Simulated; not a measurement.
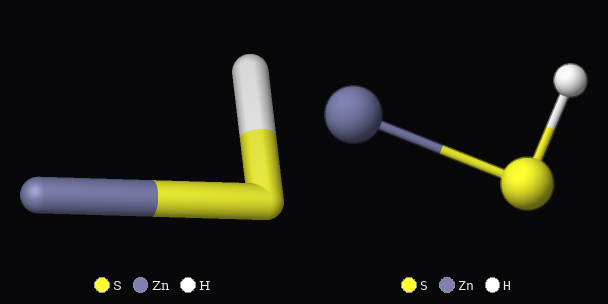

The same structure drawn twice, from different directions.

State: neutral, doublet. The computed structure is the end point of a PBE0-D4/def2-TZVP optimisation. No frequency run is at hand to confirm it as a minimum.

> Which formula does it have?

HSZn, 3 atoms: 1 hydrogen, 1 sulfur and 1 zinc.

> What is its SMILES?

[SH][Zn]

> How many bonds of each kind are drawn?

1 S–Zn, 1 S–H.

Cost: the PBE0-D4/def2-TZVP relaxation behind this (3 atoms in its input) took 6.5 s of wall time on 4 threads (processor not recorded). The program was a development build.
